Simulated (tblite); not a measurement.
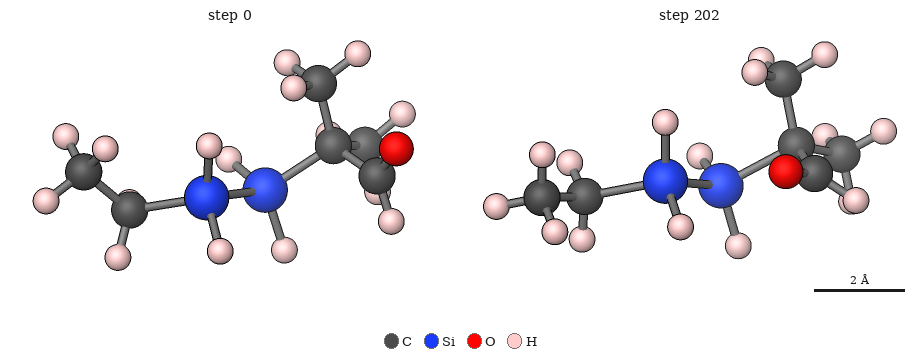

The structure of C$_{6}$H$_{16}$OSi$_{2}$ before (left) and after (right) a relaxation, at one scale.

The picture is a ball-and-stick view, seen from a free direction.

Method: GFN2-xTB geometry optimisation, gas phase in tblite 0.8.0. 

Question: Describe what moved and what it gained.

Answer: The atom that moves furthest after the best rigid fit is an H atom (1.91 Å). By element the largest moves are H 1.91 Å, O 1.68 Å, C 0.77 Å, Si 0.39 Å. Among the contacts that change: C–Si 1.839 → 1.950 Å, Si–Si 2.210 → 2.321 Å, C–Si 1.864 → 1.913 Å, C–H 1.127 → 1.088 Å. Among the angles between lasting bonds that change: Si–Si–H 105.9° → 120.6°, Si–C–C 111.8° → 101.5°, Si–Si–C 115.9° → 106.8°. Among other motions, groups turn about C–C by about 60°, C–Si by about 50°, C–C by about 50°. After 202 geometry steps the energy has fallen by 0.983 eV.

Cost: the GFN2-xTB geometry optimisation behind this (25 atoms in its input) took 6.7 s on one thread of Intel Xeon at 2.5 GHz, with a peak memory of 0.18 GiB. The host was shared, so the time is rough.
